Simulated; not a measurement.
# What SiCl3 (built on the sites of a database entry of SnI3) distorts into, part 2 of 3

Wanted: the energy along a soft mode of SiCl3 (built on the sites of a database entry of SnI3) and the structure at the end.

DFT PBE, scalar-relativistic, plane waves, norm-conserving pseudopotentials.

So far, highest frequency on the path or at a solved wavevector (cm⁻¹): step 2 (phonons on a q mesh) 327. Also lowest frequency on the path (cm⁻¹): step 2 -258.

The structure was built from a prototype and need not be the compound's stable phase.

### 6. Relaxation from the frozen mode

Starting from the lowest point found, all atoms and the cell are let go, so that strain and other modes of the same symmetry can join in.

input.yaml

```yaml
crystal:
  lattice:
    - [4.7349396865, 0.0, 0.0]
    - [0.0, 4.7349396865, 0.0]
    - [0.0, 0.0, 4.7349396865]
  atoms:
    - { symbol: Si, position: [0.0, -0.046463105, 0.0] }
    - { symbol: Cl, position: [0.5, 0.0081857845, 0.0] }
    - { symbol: Cl, position: [0.0, 0.0081857845, 0.5] }
    - { symbol: Cl, position: [0.0, 0.5204384818, 0.0] }
kpoints:
  mp_grid: { grid: [10, 10, 10] }
hamiltonian:
  xc: pbe
  pseudopotentials: { kind: nc }
scf:
  occupations: { method: methfessel_paxton, width: 0.2 }
output:
  forces: true
  stress: true
  eigenvalues: true
relax:
  adjacent_minimum: "off"
  f_tol: 0.002
  max_steps: 120
  cell: { stress_tol: 0.03 }
```

Launch:

```console
$ dft run input.yaml --threads 4 --pin off --max-ram 14336MiB --backend cpu --events-out ev --progress --plain --runs-dir out
```

Numbers of over 12 decimals in the logs are rounded to 6 here.

What it wrote:

```text
[...]
Crystal: 4 atoms, lattice volume = 106.156 Å³
Basis set: ecut = 789.130201 eV, 5377 PW (Γ), exchange–correlation on 90×90×90 points (8 copies of the dense FFT grid, shifted against one another)
Bands: 17, of which v1, the nominal top of the filled ones, is band 13 counted from 1 (12 counted from 0)
Symmetry: 8 space group operations
[...]
k-points: 126 of 1000 (time reversal used)
[...]
SCF iter   1: F=—  HF=-1456.478882 eV  |F-HF|=—  |Δ(HF+E_count)|=         —  Δρ=2.29e-2  dr2=5.08e-1  ethr=3.10e-3  ⟨swp⟩=8.1  Hψ=15484  notcnv=0
[...]
SCF iter   8: F=-1456.356013 eV  HF=-1456.356013 eV  |F-HF|=3.41e-8  |Δ(HF+E_count)|=   4.87e-7  S|Δr|=    0.00e0  Δρ=4.80e-6  dr2=3.70e-8  ethr=4.00e-10  ⟨swp⟩=8.6  Hψ=14336  notcnv=0
SCF 1 converged in 8 iterations: F = -1456.356013 eV  dr2 = 3.70e-8
relax step   1: F+E_penalty+E_count = -1456.35601265 eV  Δ(F+E_penalty+E_count) = +0.000e0 eV  max|allowed force component| = 5.162e-1 eV/Å  Δτ_max = 0.0000 Å  P = +1.866 GPa  Ω = 106.156 Å³  (8 SCF iters, dr2 threshold 1.00e-7 eV, accepted)
Crystal: 4 atoms, lattice volume = 109.748 Å³
Basis set: ecut = 789.130201 eV, 5523 PW (Γ), exchange–correlation on 90×90×90 points (8 copies of the dense FFT grid, shifted against one another)
[...]
iter 1 solved again at ethr=5.84e-5 eV; its pass at ethr=3.10e-3 eV (dr2=1.46e-2 eV) is discarded
[...]
SCF iter   6: F=-1456.554004 eV  HF=-1456.554004 eV  |F-HF|=2.76e-8  |Δ(HF+E_count)|=   2.77e-7  S|Δr|=    0.00e0  Δρ=8.84e-6  dr2=8.84e-8  ethr=1.60e-9  ⟨swp⟩=9.1  Hψ=13100  notcnv=0
SCF 2 converged in 6 iterations: F = -1456.554004 eV  dr2 = 8.84e-8
relax step   2: F+E_penalty+E_count = -1456.55400446 eV  Δ(F+E_penalty+E_count) = -1.980e-1 eV  max|allowed force component| = 7.301e-1 eV/Å  Δτ_max = 0.0768 Å  P = +0.169 GPa  Ω = 109.748 Å³  energy of the carried Pulay correction = -4.629e-4 eV  (6 SCF iters, dr2 threshold 4.00e-7 eV, accepted)
Crystal: 4 atoms, lattice volume = 112.791 Å³
Basis set: ecut = 789.130201 eV, 5635 PW (Γ), exchange–correlation on 90×90×90 points (8 copies of the dense FFT grid, shifted against one another)
[...]
SCF iter   6: F=-1456.700294 eV  HF=-1456.700294 eV  |F-HF|=8.94e-8  |Δ(HF+E_count)|=   9.91e-7  S|Δr|=    0.00e0  Δρ=1.06e-5  dr2=1.53e-7  ethr=1.60e-9  ⟨swp⟩=9.9  Hψ=13344  notcnv=0
SCF 3 converged in 6 iterations: F = -1456.700294 eV  dr2 = 1.53e-7
relax step   3: F+E_penalty+E_count = -1456.70029364 eV  Δ(F+E_penalty+E_count) = -1.463e-1 eV  max|allowed force component| = 3.463e-1 eV/Å  Δτ_max = 0.0670 Å  P = +0.190 GPa  Ω = 112.791 Å³  energy of the carried Pulay correction = -8.433e-4 eV  (6 SCF iters, dr2 threshold 4.00e-7 eV, accepted)
[... from here on, the SCF cycles and remarks between the steps are left out ...]
relax step   4: F+E_penalty+E_count = -1456.77067788 eV  Δ(F+E_penalty+E_count) = -7.038e-2 eV  max|allowed force component| = 4.886e-1 eV/Å  Δτ_max = 0.0739 Å  P = +0.738 GPa  Ω = 116.039 Å³  energy of the carried Pulay correction = -1.238e-3 eV  (6 SCF iters, dr2 threshold 4.00e-7 eV, accepted)
relax step   5: F+E_penalty+E_count = -1456.80307191 eV  Δ(F+E_penalty+E_count) = -3.239e-2 eV  max|allowed force component| = 3.370e-1 eV/Å  Δτ_max = 0.0625 Å  P = +0.401 GPa  Ω = 120.585 Å³  energy of the carried Pulay correction = -1.771e-3 eV  (5 SCF iters, dr2 threshold 4.00e-7 eV, accepted)
relax step   6: F+E_penalty+E_count = -1456.81902796 eV  Δ(F+E_penalty+E_count) = -1.596e-2 eV  max|allowed force component| = 1.156e-1 eV/Å  Δτ_max = 0.0287 Å  P = +0.131 GPa  Ω = 123.827 Å³  energy of the carried Pulay correction = -2.138e-3 eV  (6 SCF iters, dr2 threshold 4.00e-7 eV, accepted)
relax step   7: F+E_penalty+E_count = -1456.82058800 eV  Δ(F+E_penalty+E_count) = -1.560e-3 eV  max|allowed force component| = 1.219e-3 eV/Å  Δτ_max = 0.0162 Å  P = +0.010 GPa  Ω = 125.228 Å³  energy of the carried Pulay correction = -2.294e-3 eV  (5 SCF iters, dr2 threshold 4.00e-7 eV, accepted)
relax step   8: F+E_penalty+E_count = -1456.84358319 eV  Δ(F+E_penalty+E_count) = -2.300e-2 eV  max|allowed force component| = 2.221e-3 eV/Å  Δτ_max = 0.0000 Å  P = +0.173 GPa  Ω = 125.228 Å³  stress off target by 4.15e-1 GPa  SCF on the basis re-selected at this cell (its energy is not comparable with the rows above)  (7 SCF iters)
relax step   9: F+E_penalty+E_count = -1456.84939855 eV  Δ(F+E_penalty+E_count) = -5.815e-3 eV  max|allowed force component| = 2.145e-1 eV/Å  Δτ_max = 0.0498 Å  P = +0.198 GPa  Ω = 129.528 Å³  energy of the carried Pulay correction = -5.424e-4 eV  (6 SCF iters, dr2 threshold 4.00e-7 eV, accepted)
relax step  10: F+E_penalty+E_count = -1456.85376099 eV  Δ(F+E_penalty+E_count) = -4.362e-3 eV  max|allowed force component| = 2.996e-2 eV/Å  Δτ_max = 0.0470 Å  P = +0.053 GPa  Ω = 134.284 Å³  energy of the carried Pulay correction = -1.323e-3 eV  (5 SCF iters, dr2 threshold 4.00e-7 eV, accepted)
relax step  11: F+E_penalty+E_count = -1456.85383875 eV  Δ(F+E_penalty+E_count) = -7.776e-5 eV  max|allowed force component| = 3.081e-4 eV/Å  Δτ_max = 0.0106 Å  P = +0.000 GPa  Ω = 135.548 Å³  energy of the carried Pulay correction = -1.566e-3 eV  (5 SCF iters, dr2 threshold 5.61e-8 eV, accepted)
relax step  12: F+E_penalty+E_count = -1456.85370783 eV  Δ(F+E_penalty+E_count) = +1.309e-4 eV  max|allowed force component| = 9.202e-3 eV/Å  Δτ_max = 0.0110 Å  P = +0.007 GPa  Ω = 136.613 Å³  energy of the carried Pulay correction = -1.785e-3 eV  (9 SCF iters, accepted)
relax step  13: F+E_penalty+E_count = -1456.85369042 eV  Δ(F+E_penalty+E_count) = +1.741e-5 eV  max|allowed force component| = 1.606e-3 eV/Å  Δτ_max = 0.0006 Å  P = -0.002 GPa  Ω = 136.710 Å³  energy of the carried Pulay correction = -1.806e-3 eV  (4 SCF iters, dr2 threshold 5.29e-9 eV, accepted)
[...]
SCF iter   1: F=—  HF=-1456.856433 eV  |F-HF|=—  |Δ(HF+E_count)|=         —  Δρ=1.44e-4  dr2=1.58e-6  ethr=5.04e-6  ⟨swp⟩=3.7  Hψ=23576  notcnv=0
eigensolver tolerance schedule: the retry pair's looser diagonalisation over-reported the residual by 794.75 of it (diagonalisation noise at an unbounded share of the residual, at the tolerance the schedule requests for it); recorded, not acted on — ethr = c·dr2/N_el stays at c = 1.0e-1
[...]
SCF iter   2: F=—  HF=-1456.856423 eV  |F-HF|=—  |Δ(HF+E_count)|=   9.64e-6  S|Δr|=    0.00e0  Δρ=7.81e-6  dr2=3.39e-8  ethr=6.33e-9  ⟨swp⟩=3.1  Hψ=4548  notcnv=0
[...]
SCF iter   6: F=-1456.856423 eV  HF=-1456.856423 eV  |F-HF|=5.00e-12  |Δ(HF+E_count)|=  2.43e-11  S|Δr|=    0.00e0  Δρ=8.24e-8  dr2=1.05e-11  ethr=1.00e-12  ⟨swp⟩=7.5  Hψ=14507  notcnv=0
SCF 14 converged in 6 iterations: F = -1456.856423 eV  dr2 = 1.05e-11
relax step  14: F+E_penalty+E_count = -1456.85642325 eV  Δ(F+E_penalty+E_count) = -2.733e-3 eV  max|allowed force component| = 1.701e-3 eV/Å  Δτ_max = 0.0000 Å  P = +0.005 GPa  Ω = 136.710 Å³  stress off target by 2.92e-2 GPa  SCF on the basis re-selected at this cell (its energy is not comparable with the rows above)  (6 SCF iters)
[...]
SCF converged after 6 iterations
[...]
Free energy (F): -1456.856423 eV
[...]
Internal energy: -1456.853446 eV  (E = F + TS)
E sigma→0 (E₀):  -1456.855679 eV
Entropy (-TS):   -0.002977 eV (-0.744 meV/atom)
Fermi energy:    1.190190 eV
[...]
--- Forces (eV/Å), atoms counted from 1 ---
  atom   1  Si    -0.00000000    -0.00153790    -0.00000000
  atom   2  Cl     0.00000000    -0.00008129     0.00000000
  atom   3  Cl    -0.00000000    -0.00008129    -0.00000000
  atom   4  Cl     0.00000000     0.00170093     0.00000000
  max |Σ_I F_I| component: 4.57e-7 eV/Å
--- Stress (GPa, compression-positive) ---
       -0.007789       0.000000       0.000000
        0.000000       0.029204      -0.000000
        0.000000      -0.000000      -0.007789
  P = ⅓ Tr σ = 0.0045 GPa (0.045 kbar)
--- Band table (eV; the first three rows and the last of 126) ---
  k-point 0: bands = [... 9 lower, -1.8852, -1.7610, -1.4651, -1.4651, 5.1767, 5.8775, 5.8775, 6.8988]
  k-point 1: bands = [... 9 lower, -1.8766, -1.8154, -1.5362, -1.1900, 5.2478, 5.8226, 5.8832, 6.9797]
  k-point 2: bands = [... 9 lower, -1.9824, -1.7900, -1.7191, -0.5800, 5.3420, 5.8460, 5.9066, 6.9852]
  k-point 125: bands = [... 9 lower, -1.6177, -1.6177, -0.5512, 3.4944, 3.5688, 3.5688, 4.3850, 6.5889]
--- Relaxed structure (12 steps of the walk, 12 accepted, 2 SCFs on fresh bases) ---
  F+E_penalty+E_count = -1456.85642325 eV   max|allowed force component| = 1.701e-3 eV/Å   (the final SCF, on the basis selected at the relaxed cell)
  cell:  # Å, volume = 136.7104 Å³
    - [4.601290, 0, 0]
    - [0, 6.457173, 0.0]
    - [0, 0.0, 4.601290]
  atoms:
    - { symbol: Si, position: [0, -0.092583, 0] }
    - { symbol: Cl, position: [0.5, -0.00320316, 0.0] }
    - { symbol: Cl, position: [0, -0.00320316, 0.5] }
    - { symbol: Cl, position: [0, 0.589337, 0.0] }
```

It took 4.1 min on 4 threads of Arm Neoverse V1, shared host; peak memory 0.91 GiB.

Relaxation path:

| step | energy less that of the first step (eV) | largest force component (eV/Å) | pressure (GPa) | volume (Å³) |
| --- | --- | --- | --- | --- |
| 1 | 0.0000 | 0.5162 | 1.87 | 106.16 |
| 2 | -0.1980 | 0.7301 | 0.17 | 109.75 |
| 3 | -0.3443 | 0.3463 | 0.19 | 112.79 |
| 4 | -0.4147 | 0.4886 | 0.74 | 116.04 |
| 5 | -0.4471 | 0.3370 | 0.40 | 120.59 |
| 6 | -0.4630 | 0.1156 | 0.13 | 123.83 |
| 7 | -0.4646 | 0.0012 | 0.01 | 125.23 |
| 8* | -0.4876 | 0.0022 | 0.17 | 125.23 |
| 9 | -0.4934 | 0.2145 | 0.20 | 129.53 |
| 10 | -0.4977 | 0.0300 | 0.05 | 134.28 |
| 11 | -0.4978 | 0.0003 | 0.00 | 135.55 |
| 12 | -0.4977 | 0.0092 | 0.01 | 136.61 |
| 13 | -0.4977 | 0.0016 | 0.00 | 136.71 |
| 14* | -0.5004 | 0.0017 | 0.00 | 136.71 |

Relaxation steps marked * repeat the geometry before them on a plane-wave basis chosen anew for their cell, so energy and pressure can jump there.

The run keeps the 8 symmetry operations that it works with, so distortions that break them were not tested.

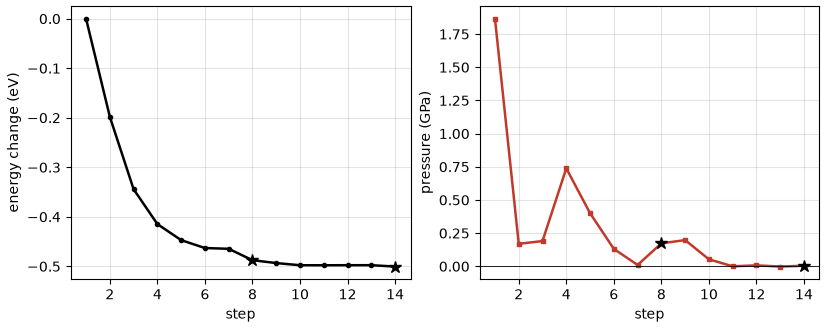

Energy and pressure along the relaxation. Stars mark steps on a basis chosen anew.

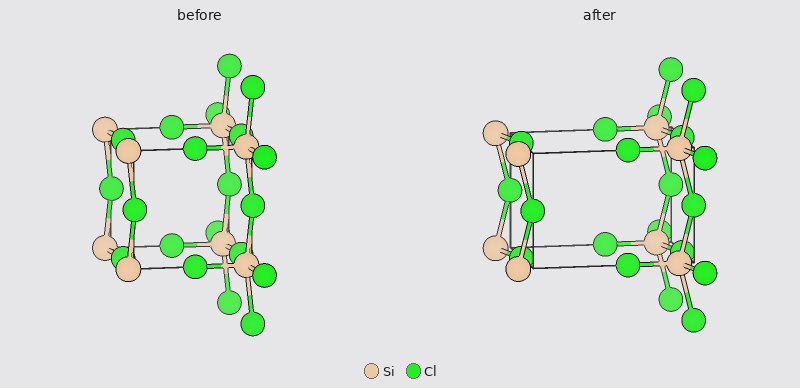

The structure before and after the relaxation, drawn at the same scale.

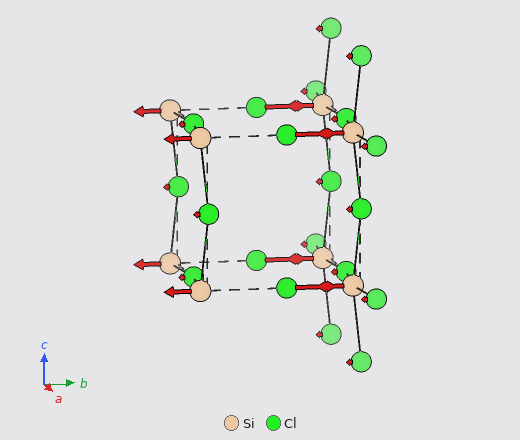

Displacements in the relaxation, exaggerated, measured against the changing cell; the longest in the cell stands for 0.44 Å. Some periodic images of atoms are drawn too.

| cell as run | before | after | change |
| --- | --- | --- | --- |
| a (Å) | 4.735 | 4.601 | -2.8 % |
| b (Å) | 4.735 | 6.457 | +36.4 % |
| c (Å) | 4.735 | 4.601 | -2.8 % |
| volume (Å³/atom) | 26.54 | 34.18 | +28.8 % |

The atoms that moved most (Å, as changes of fractional coordinates times the final cell):

| atom | dx | dy | dz | length |
| --- | --- | --- | --- | --- |
| Cl4 | 0.000 | 0.445 | 0.000 | 0.445 |
| Si1 | 0.000 | -0.298 | 0.000 | 0.298 |
| Cl2 | 0.000 | -0.074 | 0.000 | 0.074 |
| Cl3 | 0.000 | -0.074 | 0.000 | 0.074 |

The relaxed structure:

```xyz
4
Lattice="4.6013 0.0000 0.0000 0.0000 6.4572 0.0000 0.0000 0.0000 4.6013" Properties=species:S:1:pos:R:3 pbc="T T T"
Si    0.0000   -0.5978    0.0000
Cl    2.3006   -0.0207    0.0000
Cl    0.0000   -0.0207    2.3006
Cl    0.0000    3.8054    0.0000
```

Numbers from this step:

| Item | Value |
| --- | --- |
| pressure | 0.004542 GPa |
| volume per atom | 34.18 Å³ |

The distorted start has space group P4mm; the relaxation ends in P4mm.

### 7. The new phase in its own primitive cell

The relaxed structure is symmetrised, reduced to its primitive cell and relaxed tightly, as its phonons need.

input.yaml, the sections that differ from step 6:

```yaml
crystal:
  lattice:
    - [4.6012897766, 0.0, 0.0]
    - [0.0, 4.6012897766, 0.0]
    - [0.0, 0.0, 6.4571728445]
  atoms:
    - { symbol: Si, position: [0.0, 0.0, 0.0925834892] }
    - { symbol: Cl, position: [0.5, 0.0, 0.0032031607] }
    - { symbol: Cl, position: [0.0, 0.5, 0.0032031607] }
    - { symbol: Cl, position: [0.0, 0.0, 0.4106632437] }
kpoints:
  mp_grid: { grid: [10, 10, 8] }
relax:
  adjacent_minimum: "off"
  f_tol: 0.001
  max_steps: 60
  cell: { stress_tol: 0.01 }
# hamiltonian, scf, output: as in step 6
```

What it wrote:

```text
[...]
Crystal: 4 atoms, lattice volume = 136.710 Å³
Basis set: ecut = 789.130201 eV, 6897 PW (Γ), exchange–correlation on 90×90×120 points (8 copies of the dense FFT grid, shifted against one another)
Bands: 17, of which v1, the nominal top of the filled ones, is band 13 counted from 1 (12 counted from 0)
Symmetry: 8 space group operations
[...]
--- Relaxed structure (9 steps of the walk, 8 accepted, 2 SCFs on fresh bases) ---
[...]
cell:  # Å, volume = 139.6032 Å³
    - [4.600778, 0.0, 0]
    - [0.0, 4.600778, 0.0]
    - [0, 0.0, 6.595275]
  atoms:
    - { symbol: Si, position: [0, 0.0, 0.093369] }
    - { symbol: Cl, position: [0.500000, 0.0, 0.00574794] }
    - { symbol: Cl, position: [0, 0.500000, 0.00574794] }
    - { symbol: Cl, position: [0, 0.0, 0.404789] }
[key lines of the parts left out:]
SCF converged after 7 iterations
Free energy (F): -1456.856716 eV
Fermi energy:    1.062020 eV
P = ⅓ Tr σ = -0.0003 GPa (-0.003 kbar)
```

Wall time 3.1 min (4 threads); peak memory 0.86 GiB; 12 min of CPU time.

Step by step:

| step | energy less that of the first step (eV) | largest force component (eV/Å) | pressure (GPa) | volume (Å³) |
| --- | --- | --- | --- | --- |
| 1 | 0.0000 | 0.0016 | 0.00 | 136.71 |
| 2 | 0.0000 | 0.0005 | 0.01 | 136.84 |
| 3 | 0.0000 | 0.0114 | 0.03 | 138.55 |
| 4 | 0.0000 | 0.0004 | 0.01 | 138.90 |
| 5 | 0.0000 | 0.0010 | 0.00 | 139.07 |
| 6* | -0.0003 | 0.0010 | 0.00 | 139.07 |
| 7 | -0.0003 | 0.0038 | 0.01 | 139.07 |
| 8 | -0.0003 | 0.0006 | 0.00 | 139.07 |
| 9 | -0.0002 | 0.0002 | 0.00 | 139.51 |
| 10 | -0.0002 | 0.0001 | 0.00 | 139.60 |
| 11* | -0.0003 | 0.0001 | 0.00 | 139.60 |

Relaxation steps marked * repeat the geometry before them on a plane-wave basis chosen anew for their cell, so energy and pressure can jump there. Relaxation step 7 was tried and not accepted.

The run keeps the 8 symmetry operations that it works with, so distortions that break them were not tested.

| conventional cell, symmetrised | before | after | change |
| --- | --- | --- | --- |
| a (Å) | 4.601 | 4.601 | -0.0 % |
| b (Å) | 4.601 | 4.601 | -0.0 % |
| c (Å) | 6.457 | 6.595 | +2.1 % |
| volume (Å³/atom) | 34.18 | 34.90 | +2.1 % |

The atoms that moved most (Å, as changes of fractional coordinates times the final cell):

| atom | dx | dy | dz | length |
| --- | --- | --- | --- | --- |
| Cl4 | 0.000 | 0.000 | -0.039 | 0.039 |
| Cl2 | 0.000 | 0.000 | 0.017 | 0.017 |
| Cl3 | 0.000 | 0.000 | 0.017 | 0.017 |
| Si1 | 0.000 | 0.000 | 0.005 | 0.005 |

Final coordinates:

```xyz
4
Lattice="4.6008 0.0000 0.0000 0.0000 4.6008 0.0000 0.0000 0.0000 6.5953" Properties=species:S:1:pos:R:3 pbc="T T T"
Si    0.0000    0.0000    0.6158
Cl    2.3004    0.0000    0.0379
Cl    0.0000    2.3004    0.0379
Cl    0.0000    0.0000    2.6697
```

This step gave:

```
pressure        : -2.72e-4 GPa
volume per atom : 34.90 Å³
```

The largest force component left is 0.089 meV/Å and the pressure is 0.000 GPa, within the tolerances set. The cell now holds 34.90 Å³/atom.

[end of part 2 of 3]

[Logs are printed without paths, hosts, clocks, repeated set-up lines and the standing remarks that a program may print on its own settings, such as how far it seeks lower states.]

[Hosts, paths, dates, database ids (printed as entryN), source tags and the programs' standing remarks are cut or masked in the printed files.]
